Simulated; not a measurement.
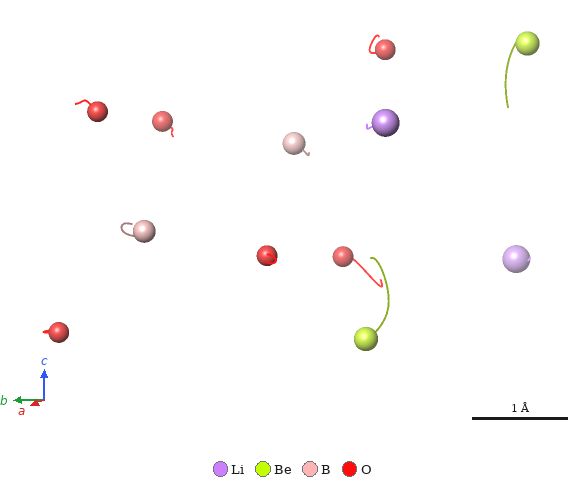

First-principles dynamics of a slab of composition LiBeBO3 (12 atoms in the cell), 30 fs long. Lines trace each atom's path, in the colour of its element; spheres stand at the starting positions. Seen slightly off an axis in the simulation cell, with the vacuum cut short.

Method: DFT, PAW plane waves, PBEsol. Settings: plane-wave cutoff 420 eV; k-point mesh 3 × 3 × 1; cold smearing 0.15 eV; constant energy (NVE); velocities drawn for 2000 K; time step 1.5 fs.

Input
```yaml
crystal:
  lattice:
    - [6.128986, 0.0, 0.0]
    - [1.735448, -4.461887, 0.0]
    - [0.0, 0.0, 14.593489]
  atoms:
    - { symbol: Li, position: [0.180717, 0.228643, 0.061585] }
    - { symbol: Li, position: [0.91053, 0.188499, 0.208521] }
    - { symbol: Be, position: [0.442728, 0.086573, 0.236073] }
    - { symbol: Be, position: [0.65803, 0.345129, 0.034221] }
    - { symbol: B, position: [0.335073, 0.648192, 0.156462] }
    - { symbol: B, position: [0.808036, 0.765325, 0.122974] }
    - { symbol: O, position: [0.298614, 0.953895, 0.170389] }
    - { symbol: O, position: [0.805942, 0.496153, 0.104842] }
    - { symbol: O, position: [0.370471, 0.431803, 0.22714] }
    - { symbol: O, position: [0.774088, 0.968399, 0.046987] }
    - { symbol: O, position: [0.763438, 0.887944, 0.207621] }
    - { symbol: O, position: [0.38326, 0.518756, 0.07672] }
kpoints:
  mp_grid: { grid: [3, 3, 1] }
magnetization:
  spin_polarized: false
scf:
  occupations: { method: cold, width: 0.15 }
hamiltonian:
  pseudopotentials: { kind: paw }
  xc: pbesol
basis:
  ecutwfc: 420
md:
  timestep: 1.5
  n_steps: 20
  ensemble: nve
  temperature: 2000.0
  initial_velocities: maxwell_boltzmann
  seed: 263753
```

Launched with:
```bash
dft run input.yaml --threads 2 --pin off --max-ram 2560MiB --backend cpu --events-out ev --progress --plain --runs-dir out
```

Question: Describe the motion.

Answer: Root-mean-square distances from the starting positions over the second half, with the common drift of all atoms taken out: Be 0.63 Å, O 0.28 Å, B 0.25 Å, Li 0.18 Å. The run lasts only 30 fs, too short to tell vibration from diffusion. The mean temperature in the second half is 1914 K (standard deviation 221 K). The potential energy in the second half lies on average 11.0 meV per atom above the first frame.

The run behind this (12 atoms in its input) took 57 s on 2 threads of AMD EPYC 7R13 (Zen 3), with a peak memory of 0.73 GiB. The host was shared, so the time is rough. The program was a development build.
